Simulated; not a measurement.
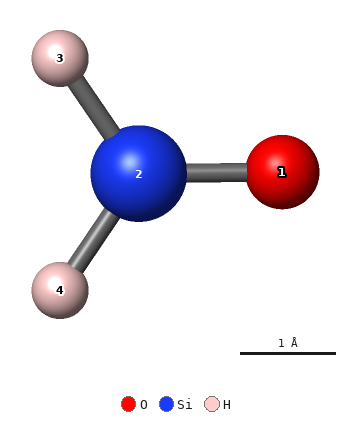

Fig. 1: The input geometry (ball-and-stick view, seen on its broad side; atoms are numbered from 1 in the order of the input).

**Single-point calculation, with input and output: SiH₂O**

SiH₂O, computed with HF/6-311+G**, RHF.

## Input
```yaml
crystal:
  periodic: [false, false, false]
  atoms:
    - symbol: O
      position_ang: [-0.727790, -0.159960, -4.165600]
    - symbol: Si
      position_ang: [-0.861230, -1.609570, -3.743340]
    - symbol: H
      position_ang: [-0.840360, -2.069710, -2.331070]
    - symbol: H
      position_ang: [-1.028630, -2.740190, -4.692360]
basis:
  gaussian:
    orbitals: 6-311+G_st__st_.json
hamiltonian:
  xc: hf
```

Launched with:
```bash
dft run input.yaml --threads 1 --pin off --max-ram 2610MiB --events-out events.jsonl --progress --plain --runs-dir runs
```

## The program's output
```
Functional definition: HF
  name "HF"
  exchange = exact_x
  correlation = 0
608 factors; their error is unknown
mean field evaluation 1: about -9926.3984 eV, gradient 4.8e1 eV
mean field evaluation 2: about -9926.4635 eV, gradient 5.0e1 eV
mean field evaluation 4: about -9931.0539 eV, gradient 5.2e-1 eV
mean field evaluation 8: about -9931.0949 eV, gradient 1.7e-1 eV
mean field -9931.09500692 eV, -364.9610099665 hartree, gradient 3.5e-6 eV, S^2 0.000000; 0 other end points of the search recorded, 0 dependent functions left out
reference -9931.09500692 eV, -364.9610099665 hartree; 12, 12 occupied and 53, 53 virtual orbitals, 608 factors
Total energy: -9931.09500692 eV, -364.9610099665 hartree
```

## Key numbers

```json
{"quantity": "outcome", "value": "converged"}
{"quantity": "total energy", "value": "−364.961010 hartree"}
{"quantity": "basis functions", "value": "65"}
{"quantity": "SCF solution under orbital rotations", "value": "stable"}
{"quantity": "hardware", "value": "1 thread of Intel Xeon @ 2.50GHz (Skylake/Cascade Lake), 189 GiB of memory available, shared host"}
{"quantity": "wall time", "value": "1.5 s"}
{"quantity": "peak memory", "value": "0.094 GiB"}
```
